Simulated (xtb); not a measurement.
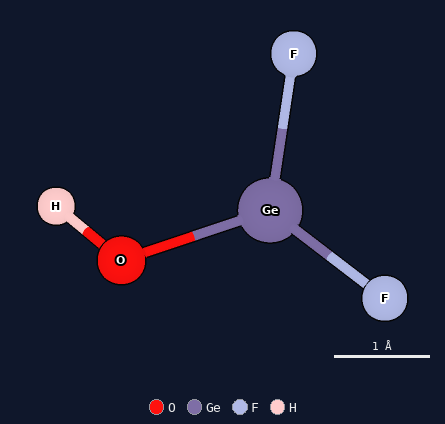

The starting structure (ball-and-stick view, seen on its broad side). Sticks mark near contacts.

GeHOF2: geometry relaxation (part 1 of 4)

- system: GeHOF2, multiplicity 2
- method: GFN-FF (xtb 6.7.1 later snapshot)

The geometry: force field.

### Input (struc.tmol)
```
$coord
      0.338449948920      2.283356076385     -0.425944268491  o
     -0.165351035905     -0.724709968794      0.865305592466  ge
      2.724040208648     -1.898796810024      1.812625298741  f
     -1.318650889764     -2.716859249374     -1.431089594179  f
     -1.484379870894      2.918115081647     -0.899131690097  h
$end
```

### File input.inp
```
$chrg 0
$spin 1
$end
```

Run on 1 thread of Arm Neoverse N1, 54 GiB of memory available, shared host.

Command:
```bash
xtb struc.tmol -o vtight --gfnff -I input.inp > out.txt
```

### The program's output
```
* xtb version 6.7.1
   ID    Z sym.   atoms
    1    8 o      1
    2   32 ge     2
    3    9 f      3, 4
    4    1 h      5

           -------------------------------------------------
          |                Calculation Setup                |
           -------------------------------------------------

          program call               : xtb struc.tmol -o vtight --gfnff -I input.inp
          coordinate file            : struc.tmol
          omp threads                :                     1

          ==================== Thresholds ====================
          CN  :   150.00000
          rep :   500.00000
          disp:  2500.00000
          HB1 :   250.00000
          HB2 :   450.00000

          Pauling EN used:
          Z : 1  EN :  2.20
          Z : 8  EN :  3.44
          Z : 9  EN :  3.98
          Z :32  EN :  2.01
          electric field strengths (au): 0.000

           -------------------------------------------------
          |           Force Field Initialization            |
           -------------------------------------------------

          distances ...
          ----------------------------------------
          generating topology and atomic info file ...
          pair mat ...
          computing topology distances matrix with Floyd-Warshall algo ...
          making topology EEQ charges ...
          #fragments for EEQ constrain: 1
          ----------------------------------------
          generating topology and atomic info file ...
          pair mat ...
          computing topology distances matrix with Floyd-Warshall algo ...
          making topology EEQ charges ...
          #fragments for EEQ constrain: 1
          rings ...
          # BATM   4
          # H in HB   1

  atom   neighbors  erfCN metchar sp-hybrid imet pi  qest     coordinates
    1  o       2    1.89   0.00         3    0    0  -0.397    0.338450    2.283356   -0.425944
    2  ge      3    2.80   0.02         3    0    0   0.519   -0.165351   -0.724710    0.865306
    3  f       1    0.98   0.00         0    0    0  -0.212    2.724040   -1.898797    1.812625
    4  f       1    0.98   0.00         0    0    0  -0.212   -1.318651   -2.716859   -1.431090
    5  h       1    0.96   0.03         0    0    0   0.303   -1.484380    2.918115   -0.899132

          #atoms :   5
          #bonds :   4
          #angl  :   4
          #tors  :   2
          #nmol  :   1
          #optfrag :   1
           -------------------------------------------------
          |                   G F N - F F                   |
          |          A general generic force-field          |
          |                  Version 1.0.3                  |
           -------------------------------------------------
          Number of HB bonds (bound hydrogen)     1
          Number of HB bonds (unbound hydrogen)   2
          Number of XB bonds                      0

 E+G (total)                   0 d,  0 h,  0 min,  0.000 sec
 distance/D3 list               ...        0 min,  0.000 sec (  1.074%)
 non bonded repulsion           ...        0 min,  0.000 sec (  4.649%)
 dCN                            ...        0 min,  0.000 sec (  8.851%)
 EEQ energy and q               ...        0 min,  0.000 sec ( 11.791%)
 D3                             ...        0 min,  0.000 sec (  9.807%)
 EEQ gradient                   ...        0 min,  0.000 sec (  3.267%)
 bonds                          ...        0 min,  0.000 sec (  9.856%)
 bend and torsion               ...        0 min,  0.000 sec ( 10.052%)
 bonded ATM                     ...        0 min,  0.000 sec (  2.770%)
 HB/XB (incl list setup)        ...        0 min,  0.000 sec ( 27.598%)

         :::::::::::::::::::::::::::::::::::::::::::::::::::::
         ::                     SUMMARY                     ::
         :::::::::::::::::::::::::::::::::::::::::::::::::::::
         :: total energy              -0.409293443096 Eh    ::
         :: gradient norm              0.088972012997 Eh/a0 ::
         ::.................................................::
         :: bond energy               -0.341308101942 Eh    ::
         :: angle energy               0.021181849300 Eh    ::
         :: torsion energy             0.000010858729 Eh    ::
         :: repulsion energy           0.023742022156 Eh    ::
         :: electrostat energy        -0.111722217547 Eh    ::
         :: dispersion energy         -0.001195265732 Eh    ::
         :: HB energy                  0.000000000000 Eh    ::
         :: XB energy                  0.000000000000 Eh    ::
         :: bonded atm energy         -0.000002588060 Eh    ::
         :: external energy            0.000000000000 Eh    ::
         :: add. restraining           0.000000000000 Eh    ::
         :: total charge               0.000000000000 e     ::
         :::::::::::::::::::::::::::::::::::::::::::::::::::::

      -----------------------------------------------------------
     |                   =====================                   |
     |                        A N C O P T                        |
     |                   =====================                   |
     |               Approximate Normal Coordinate               |
     |                Rational Function Optimizer                |
      -----------------------------------------------------------

          ...................................................
          :                      SETUP                      :
          :.................................................:
          :   optimization level         verytight          :
          :   max. optcycles                   200          :
          :   ANC micro-cycles                  20          :
          :   degrees of freedom                 9          :
          :.................................................:
          :   RF solver                   davidson          :
          :   write xtbopt.log                true          :
          :   linear?                        false          :
          :   energy convergence         0.1000000E-06 Eh   :
          :   grad. convergence          0.2000000E-03 Eh/α :
          :   maximum RF displ.          1.0000000          :
          :   Hlow (freq-cutoff)         0.1000000E-01      :
          :   Hmax (freq-cutoff)         5.0000000          :
          :   S6 in model hess.         20.0000000          :
          ...................................................

generating ANC from exact Hessian ...
Using GFN-FF Lindh-Hessian
 Shifting diagonal of input Hessian by    8.1916908566216813E-004
 Lowest  eigenvalues of input Hessian
    0.000000    0.000000    0.000000    0.000000    0.000000    0.000000
    0.010000    0.096389    0.118033    0.149446    0.239551    0.886587
    1.110584    1.393433    1.464953
 Highest eigenvalues
    0.149446    0.239551    0.886587    1.110584    1.393433    1.464953

........................................................................
.............................. CYCLE    1 ..............................
........................................................................
     iter. time                 ...        0 min,  0.000 sec
 * total energy  :    -0.4092934 Eh     change        0.0000000E+00 Eh
   gradient norm :     0.0889720 Eh/α   predicted     0.0000000E+00 (   0.00%)
   displ. norm   :     0.2493406 α      lambda       -0.1313568E-01
   maximum displ.:     0.1536020 α      in ANC's #3, #4, #1, ...

........................................................................
.............................. CYCLE    2 ..............................
........................................................................
     iter. time                 ...        0 min,  0.000 sec
 * total energy  :    -0.4200084 Eh     change       -0.1071497E-01 Eh
   gradient norm :     0.0412215 Eh/α   predicted    -0.6976170E-02 ( -34.89%)
   displ. norm   :     0.4475244 α      lambda       -0.1378703E-01
   maximum displ.:     0.2993312 α      in ANC's #4, #3, #2, ...

........................................................................
.............................. CYCLE    3 ..............................
........................................................................
     iter. time                 ...        0 min,  0.000 sec
 * total energy  :    -0.4265116 Eh     change       -0.6503221E-02 Eh
   gradient norm :     0.0484857 Eh/α   predicted    -0.8274136E-02 (  27.23%)
   displ. norm   :     0.2258671 α      lambda       -0.2427793E-02
   maximum displ.:     0.2208959 α      in ANC's #1, #6, #7, ...

........................................................................
.............................. CYCLE    4 ..............................
........................................................................
     iter. time                 ...        0 min,  0.000 sec
 * total energy  :    -0.4280911 Eh     change       -0.1579423E-02 Eh
   gradient norm :     0.0288657 Eh/α   predicted    -0.1275824E-02 ( -19.22%)
   displ. norm   :     0.0646953 α      lambda       -0.1226041E-02
   maximum displ.:     0.0389114 α      in ANC's #6, #3, #4, ...

........................................................................
.............................. CYCLE    5 ..............................
........................................................................
     iter. time                 ...        0 min,  0.000 sec
 * total energy  :    -0.4290453 Eh     change       -0.9542116E-03 Eh
   gradient norm :     0.0182194 Eh/α   predicted    -0.6155865E-03 ( -35.49%)
   displ. norm   :     0.1551301 α      lambda       -0.1119094E-02
   maximum displ.:     0.0989783 α      in ANC's #1, #3, #4, ...

........................................................................
.............................. CYCLE    6 ..............................
........................................................................
     iter. time                 ...        0 min,  0.000 sec
 * total energy  :    -0.4296385 Eh     change       -0.5932672E-03 Eh
   gradient norm :     0.0136418 Eh/α   predicted    -0.5730123E-03 (  -3.41%)
   displ. norm   :     0.0294629 α      lambda       -0.1667870E-03
   maximum displ.:     0.0186556 α      in ANC's #1, #2, #3, ...

........................................................................
.............................. CYCLE    7 ..............................
........................................................................
     iter. time                 ...        0 min,  0.000 sec
 * total energy  :    -0.4297656 Eh     change       -0.1270252E-03 Eh
   gradient norm :     0.0078030 Eh/α   predicted    -0.8346622E-04 ( -34.29%)
   displ. norm   :     0.3065332 α      lambda       -0.7206303E-03
   maximum displ.:     0.2880246 α      in ANC's #1, #3, #2, ...

........................................................................
.............................. CYCLE    8 ..............................
........................................................................
     iter. time                 ...        0 min,  0.000 sec
 * total energy  :    -0.4298845 Eh     change       -0.1189087E-03 Eh
   gradient norm :     0.0303553 Eh/α   predicted    -0.3941717E-03 ( 231.49%)
   displ. norm   :     0.0836929 α      lambda       -0.9827639E-03
   maximum displ.:     0.0790652 α      in ANC's #1, #6, #2, ...

........................................................................
.............................. CYCLE    9 ..............................
........................................................................
     iter. time                 ...        0 min,  0.000 sec
 * total energy  :    -0.4302821 Eh     change       -0.3976428E-03 Eh
   gradient norm :     0.0041611 Eh/α   predicted    -0.4948241E-03 (  24.44%)
   displ. norm   :     0.0998134 α      lambda       -0.1989242E-03
   maximum displ.:     0.0915434 α      in ANC's #1, #3, #7, ...

........................................................................
.............................. CYCLE   10 ..............................
........................................................................
     iter. time                 ...        0 min,  0.000 sec
 * total energy  :    -0.4304552 Eh     change       -0.1730430E-03 Eh
   gradient norm :     0.0071781 Eh/α   predicted    -0.1004516E-03 ( -41.95%)
   displ. norm   :     0.2900374 α      lambda       -0.5198384E-03
   maximum displ.:     0.2629947 α      in ANC's #1, #3, #7, ...

........................................................................
.............................. CYCLE   11 ..............................
........................................................................
     iter. time                 ...        0 min,  0.000 sec
 * total energy  :    -0.4302405 Eh     change        0.2146979E-03 Eh
   gradient norm :     0.0347724 Eh/α   predicted    -0.2817848E-03 (-231.25%)
   displ. norm   :     0.1804752 α      lambda       -0.1287678E-02
   maximum displ.:     0.1661389 α      in ANC's #1, #3, #7, ...

........................................................................
.............................. CYCLE   12 ..............................
........................................................................
     iter. time                 ...        0 min,  0.000 sec
 * total energy  :    -0.4307137 Eh     change       -0.4732068E-03 Eh
   gradient norm :     0.0075529 Eh/α   predicted    -0.6648088E-03 (  40.49%)
   displ. norm   :     0.0496869 α      lambda       -0.1418850E-03
   maximum displ.:     0.0399183 α      in ANC's #1, #7, #2, ...

........................................................................
.............................. CYCLE   13 ..............................
........................................................................
     iter. time                 ...        0 min,  0.000 sec
 * total energy  :    -0.4308492 Eh     change       -0.1355388E-03 Eh
   gradient norm :     0.0073902 Eh/α   predicted    -0.7111625E-04 ( -47.53%)
   displ. norm   :     0.4366261 α      lambda       -0.1162682E-02
   maximum displ.:     0.3512945 α      in ANC's #1, #7, #2, ...
```

Time and hardware: the xtb run behind this (5 atoms in its input) took 0.03 s of wall time on one thread of Arm Neoverse N1. The machine was shared, so the time is rough.
